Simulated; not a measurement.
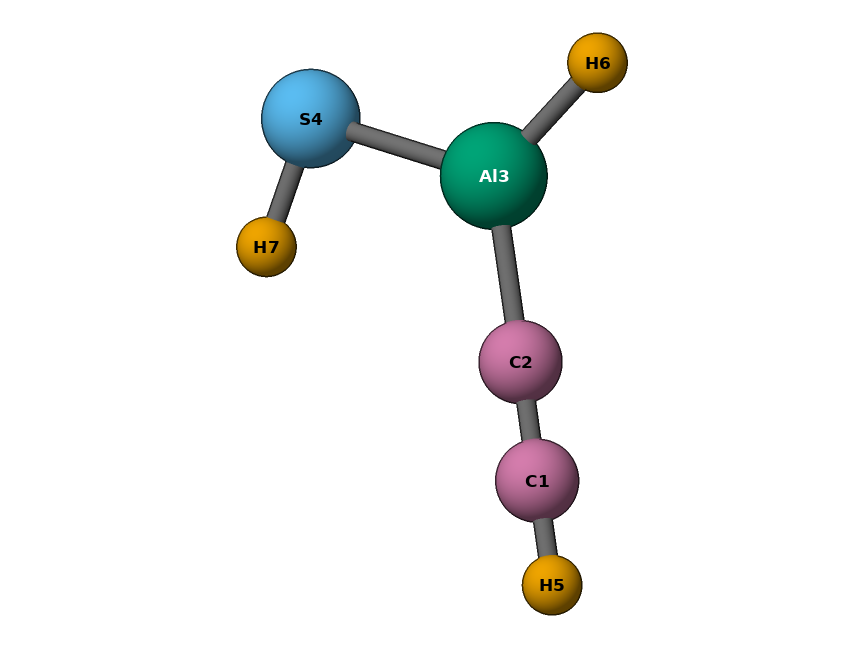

The questions are on Mulliken charges. The computed structure is the end point of a PBE0-D4/def2-TZVP optimisation. No frequency run is at hand to confirm it as a minimum. Level of theory: RKS PBE0-D4/def2-TZVP.

Give the Mulliken charges atom by atom.

```json
{"atom": "C1", "value (e)": "−0.12"}
{"atom": "C2", "value (e)": "−0.30"}
{"atom": "Al3", "value (e)": "0.48"}
{"atom": "S4", "value (e)": "−0.33"}
{"atom": "H5", "value (e)": "0.18"}
{"atom": "H6", "value (e)": "−0.08"}
{"atom": "H7", "value (e)": "0.18"}
```

Mulliken values depend strongly on the basis set and can even reverse the polarity of a bond.

The PBE0-D4/def2-TZVP run behind this (7 atoms in its input) took 21 s of wall time on 2 threads of Arm Neoverse V1. The host was shared, and the program was a development build.
